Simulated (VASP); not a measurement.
## Zr on the Cu site in a supercell of Cu

Wanted: what Zr on the Cu site costs in Cu and how the lattice relaxes round it.

Program: VASP 6.6.1. Level of theory: PBEsol; plane waves and PAW (Cu), in the first sound run; inputs show where later runs differ. Results are calculated unless marked as measured.

### 1. The host crystal

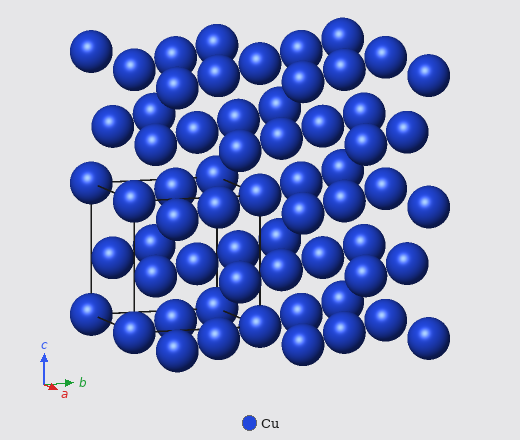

The starting structure, seen slightly off an axis (copper blue). 2×2×2 cells are drawn. This picture shows the conventional cell, with its axes. Some periodic images of atoms are drawn too.

As a file:

```xyz
1
Lattice="0.0000 1.8050 1.8050 1.8050 0.0000 1.8050 1.8050 1.8050 0.0000" Properties=species:S:1:pos:R:3 pbc="T T T"
Cu    0.0000    0.0000    0.0000
```

### 2. The host at zero pressure

First cell and atoms are relaxed at a raised cutoff, so that later runs start from this functional's own cell.

Input file INCAR:

```
SYSTEM = Cu
PREC = Accurate
ENCUT = 390
EDIFF = 1E-06
NELM = 120
ISMEAR = 1
SIGMA = 0.15
LREAL = .FALSE.
ALGO = Normal
GGA = PS
NBANDS = 11
LASPH = .TRUE.
LORBIT = 11
LWAVE = .FALSE.
LCHARG = .FALSE.
KPAR = 4
IBRION = 2
NSW = 40
ISIF = 3
EDIFFG = -0.02
POTIM = 0.4
```

Input file POSCAR:

```
Cu
1.0
    0.0000000000      1.8050000000      1.8050000000
    1.8050000000      0.0000000000      1.8050000000
    1.8050000000      1.8050000000      0.0000000000
Cu
1
Direct
    0.0000000000      0.0000000000      0.0000000000
```

Input file KPOINTS:

```
Automatic mesh
0
Gamma
16 16 16
0 0 0
```

Potentials, in the order of the species: Cu (PBE family, release 64).

Started as:

```bash
$ mpirun -np 4 vasp_std
```

Log:

```text
[banner, memory and clock lines left out]
running    4 mpi-ranks, on    1 nodes
 distrk:  each k-point on    1 cores,    4 groups
 distr:  one band on    1 cores,    1 groups

 POSCAR found type information on POSCAR Cu
 POSCAR found :  1 types and       1 ions
|                                                                             |
|               ----> ADVICE to this user running VASP <----                  |
|                                                                             |
|     You enforced a specific xc type in the INCAR file but a different       |
|     [... a line on the potential file left out ...]
|     I HOPE YOU KNOW WHAT YOU ARE DOING!                                     |
|                                                                             |

 LDA part: xc-table for (Slater+PW92), standard interpolation
 POSCAR, INCAR and KPOINTS ok, starting setup
 FFT: planning ... GRIDC
 FFT: planning ... GRID_SOFT
 FFT: planning ... GRID
 WAVECAR not read
 entering main loop
       N       E                     dE             d eps       ncg     rms          rms(c)
DAV:   1     0.340804578444E+02    0.34080E+02   -0.45942E+03  3505   0.136E+03
DAV:   2    -0.458405292474E+01   -0.38665E+02   -0.35831E+02  3259   0.181E+02
DAV:   3    -0.537868416631E+01   -0.79463E+00   -0.78943E+00  3616   0.325E+01
DAV:   4    -0.538322006424E+01   -0.45359E-02   -0.45355E-02  3553   0.215E+00
DAV:   5    -0.538326872071E+01   -0.48656E-04   -0.48655E-04  3603   0.226E-01    0.837E+00
DAV:   6    -0.476963436675E+01    0.61363E+00   -0.18426E+01  3687   0.856E+01    0.439E+00
DAV:   7    -0.431667086356E+01    0.45296E+00   -0.28701E+00  3685   0.336E+01    0.541E-01
DAV:   8    -0.430563215936E+01    0.11039E-01   -0.69486E-03  3722   0.152E+00    0.350E-01
DAV:   9    -0.430343679124E+01    0.21954E-02   -0.13111E-02  3716   0.206E+00    0.280E-02
DAV:  10    -0.430344009434E+01   -0.33031E-05   -0.53386E-05  4698   0.131E-01    0.616E-03
DAV:  11    -0.430344127195E+01   -0.11776E-05   -0.50775E-07  2325   0.137E-02    0.486E-04
DAV:  12    -0.430344125214E+01    0.19805E-07   -0.62199E-08  1802   0.299E-03
   1 F= -.43034413E+01 E0= -.43034364E+01  d E =-.430344E+01
 curvature:   0.00 expect dE= 0.000E+00 dE for cont linesearch  0.000E+00
 trial: gam= 0.00000 g(F)=  0.211E-62 g(S)=  0.210E-01 ort = 0.000E+00 (trialstep = 0.100E+01)
 search vector abs. value=  0.210E-01
 bond charge predicted
       N       E                     dE             d eps       ncg     rms          rms(c)
DAV:   1    -0.491650806819E+01   -0.61307E+00   -0.97449E+00  3736   0.663E+01    0.659E+00
DAV:   2    -0.454139767088E+01    0.37511E+00   -0.89455E+00  3643   0.594E+01    0.276E+00
DAV:   3    -0.432518456015E+01    0.21621E+00   -0.13486E+00  3658   0.233E+01    0.815E-01
DAV:   4    -0.431172759411E+01    0.13457E-01   -0.10006E-02  3573   0.127E+00    0.114E-01
DAV:   5    -0.431122721592E+01    0.50038E-03   -0.33058E-03  3722   0.117E+00    0.341E-02
DAV:   6    -0.431120975783E+01    0.17458E-04   -0.46737E-05  4501   0.115E-01    0.631E-03
DAV:   7    -0.431120844525E+01    0.13126E-05   -0.25587E-06  2145   0.278E-02    0.639E-04
DAV:   8    -0.431120855682E+01   -0.11157E-06   -0.93505E-08  1700   0.448E-03
   2 F= -.43112086E+01 E0= -.43112241E+01  d E =-.776730E-02
 trial-energy change:   -0.007767  1 .order   -0.007245   -0.020951    0.006461
 step:   0.7837(harm=  0.7643)  dis= 0.00000  next Energy=    -4.311902 (dE=-0.846E-02)
 bond charge predicted
       N       E                     dE             d eps       ncg     rms          rms(c)
DAV:   1    -0.433926920488E+01   -0.28061E-01   -0.46762E-01  3730   0.155E+01    0.136E+00
DAV:   2    -0.432052131583E+01    0.18748E-01   -0.35860E-01  3637   0.117E+01    0.520E-01
DAV:   3    -0.431265326114E+01    0.78681E-02   -0.54954E-02  3631   0.473E+00    0.194E-01
DAV:   4    -0.431189909827E+01    0.75416E-03   -0.10433E-03  3882   0.356E-01    0.108E-02
DAV:   5    -0.431190048102E+01   -0.13827E-05   -0.91588E-06  3708   0.453E-02    0.617E-03
DAV:   6    -0.431190073072E+01   -0.24970E-06   -0.14186E-06  2104   0.192E-02
   3 F= -.43119007E+01 E0= -.43119145E+01  d E =-.845948E-02
 curvature:  -0.38 expect dE=-0.667E-09 dE for cont linesearch -0.667E-09
 trial: gam=-0.00029 g(F)=  0.682E-63 g(S)=  0.176E-08 ort = 0.607E-05 (trialstep = 0.957E+00)
 search vector abs. value=  0.100E-09
 reached required accuracy - stopping structural energy minimisation
```

Elapsed: 8.2 s, on 4 MPI ranks of Intel Xeon Platinum 8259CL at 2.50GHz (Skylake/Cascade Lake), shared host; peak memory 0.45 GiB; 31 s of CPU time.

Lines that name or quote the potential files are left out of all logs, and their timing lines are given in words.

OUTCAR, selected parts (step 2):

```text
ion  position               nearest neighbor table
   1  0.000  0.000  0.000-

  LATTYP: Found a face centered cubic cell.
 ALAT       =     3.6100000000

 Subroutine GETGRP returns: Found 48 space group operations
 (whereof 48 operations were pure point group operations)

The static configuration has the point symmetry O_h .

 Found    145 irreducible k-points:

   k-points           NKPTS =    145   k-points in BZ     NKDIM =    145   number of bands    NBANDS=     11

   dimension x,y,z NGX =    16 NGY =   16 NGZ =   16
   dimension x,y,z NGXF=    32 NGYF=   32 NGZF=   32

   ENCUT  =  390.0 eV  28.66 Ry    5.35 a.u.   4.11  4.11  4.11*2*pi/ulx,y,z

   NELECT =      11.0000    total number of electrons

 k-points in reciprocal lattice and weights: Automatic mesh
   0.00000000  0.00000000  0.00000000       0.000
   0.06250000  0.00000000  0.00000000       0.002
   0.12500000  0.00000000  0.00000000       0.002
   0.18750000  0.00000000  0.00000000       0.002
   0.25000000  0.00000000  0.00000000       0.002
   0.31250000  0.00000000  0.00000000       0.002
   0.37500000  0.00000000  0.00000000       0.002
   0.43750000  0.00000000  0.00000000       0.002
   0.50000000  0.00000000  0.00000000       0.001
[...]
-0.31250000  0.50000000  0.18750000       0.003
  -0.25000000  0.50000000  0.25000000       0.001

 average (electrostatic) potential at core
       1 -63.1285

 E-fermi :   7.9007

 k-point     1 :       0.0000    0.0000    0.0000
  band No.  band energies     occupation
    ...
      2       4.7884      2.00000
      3       4.7884      2.00000
      4       4.7884      2.00000
      5       5.6776      2.00000
      6       5.6776      2.00000
      7      30.8702      0.00000
      8      33.8176      0.00000
      9      33.8177      0.00000
     10      33.8177      0.00000
     11      36.3373      0.00000

 k-point     2 :       0.0625    0.0000    0.0000
  band No.  band energies     occupation
    ...
      2       4.7556      2.00000
      3       4.8171      2.00000
      4       4.8171      2.00000
      5       5.6661      2.00000
      6       5.6661      2.00000
      7      30.0675      0.00000
      8      32.2079      0.00000
      9      33.3677      0.00000
     10      33.3677      0.00000
     11      36.9869      0.00000

 k-point     3 :       0.1250    0.0000    0.0000
  band No.  band energies     occupation
    ...
      2       4.6683      2.00000
      3       4.8881      2.00000
      4       4.8881      2.00000
      5       5.6453      2.00000
      6       5.6453      2.00000
      7      27.1908      0.00000
      8      31.5931      0.00000
      9      32.6012      0.00000
     10      32.6012      0.00000
     11      38.1945      0.00000

  Total       -0.0001232     -0.0001232     -0.0001232      0.0000000      0.0000000      0.0000000
  in kB       -0.0174512     -0.0174512     -0.0174512      0.0000000      0.0000000      0.0000000
  external PRESSURE =      -0.0174512 kB  Pullay stress =       0.0000000 kB

  energy-cutoff  :      390.00
  volume of cell :       11.31
      direct lattice vectors                 reciprocal lattice vectors
    -0.000000000  1.781776795  1.781776795    -0.280618763  0.280618763  0.280618763
     1.781776795  0.000000000  1.781776795     0.280618763 -0.280618763  0.280618763
     1.781776795  1.781776795  0.000000000     0.280618763  0.280618763 -0.280618763

 POSITION                                       TOTAL-FORCE (eV/Angst)
 -----------------------------------------------------------------------------------
      0.00000      0.00000      0.00000         0.000000      0.000000     -0.000000
 -----------------------------------------------------------------------------------
    total drift:                                0.000000      0.000000     -0.000000

  FREE ENERGIE OF THE ION-ELECTRON SYSTEM (eV)
  ---------------------------------------------------
  free  energy   TOTEN  =        -4.3119007307 eV

  energy  without entropy=       -4.3119421488  energy(sigma->0) =       -4.31191454

 reached required accuracy - stopping structural energy minimisation

 total charge
# of ion       s       p       d       tot
------------------------------------------
    1        0.466   0.417   9.171  10.054

[... 3 further parts left out ...]
```

CONTCAR:

```
Cu
   1.00000000000000
    -0.0000000000000000    1.7817767945382554    1.7817767945382554
     1.7817767945382554    0.0000000000000000    1.7817767945382554
     1.7817767945382554    1.7817767945382554    0.0000000000000000
  Cu
     1
Direct
     0.0000000000000000    0.0000000000000000    0.0000000000000000
```

This run has no spin polarisation. Its electron count is odd, so without a moment it is a metal by construction. The PAW data sets were made with PBE, which is usual practice but a small mismatch for other functionals. The run keeps the 48 symmetry operations of its start, so it cannot find a distortion of lower symmetry.

Relaxation path:

```csv
step,energy less that of the first step (eV),largest force (eV/Å),pressure (GPa),volume (Å³)
1,0.0000,0.0000,-5.79,11.76
2,-0.0078,0.0000,1.88,11.19
3,-0.0085,0.0000,0.00,11.31
```

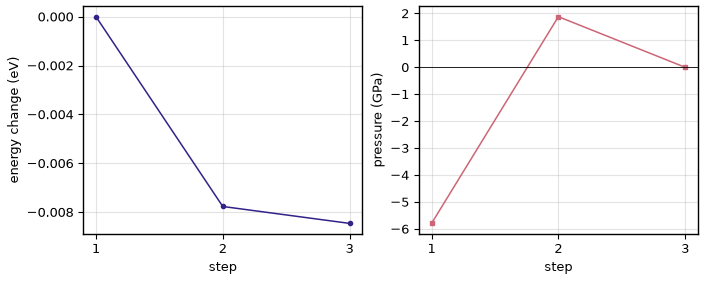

Energy and pressure along the relaxation.

```
conventional cell, symmetrised  before  after  change
                         a (Å)   3.610  3.564  -1.3 %
                         b (Å)   3.610  3.564  -1.3 %
                         c (Å)   3.610  3.564  -1.3 %
              volume (Å³/atom)   11.76  11.31  -3.8 %
```

The relaxed structure:

```xyz
1
Lattice="0.0000 1.7818 1.7818 1.7818 0.0000 1.7818 1.7818 1.7818 0.0000" Properties=species:S:1:pos:R:3 pbc="T T T"
Cu    0.0000    0.0000    0.0000
```

This step gave:

```yaml
electronic_cycles: 26
electrons: 11
free_energy_toten: -4.312 eV
fermi_energy: 7.901 eV
metallic: yes
```

The run ended after 3 ionic steps, 0.008 eV below its first step, once forces and stress met EDIFFG = -0.02.

(Part 1 of 4 ends here.)

[Lines on the potential files, build, host, timing and source positions are cut from VASP's logs without a mark.]

[Logs are printed without paths, hosts, clocks, repeated set-up lines and the standing remarks that a program may print on its own settings, such as how far it seeks lower states.]

[Hosts, paths, dates, database ids (printed as entryN), source tags and the programs' standing remarks are cut or masked in the printed files.]

[Runs that stopped without an error message from VASP are left out.]

[In band tables of VASP the shares of atoms and orbitals are scaled to a sum of 1 inside the atoms' spheres.]
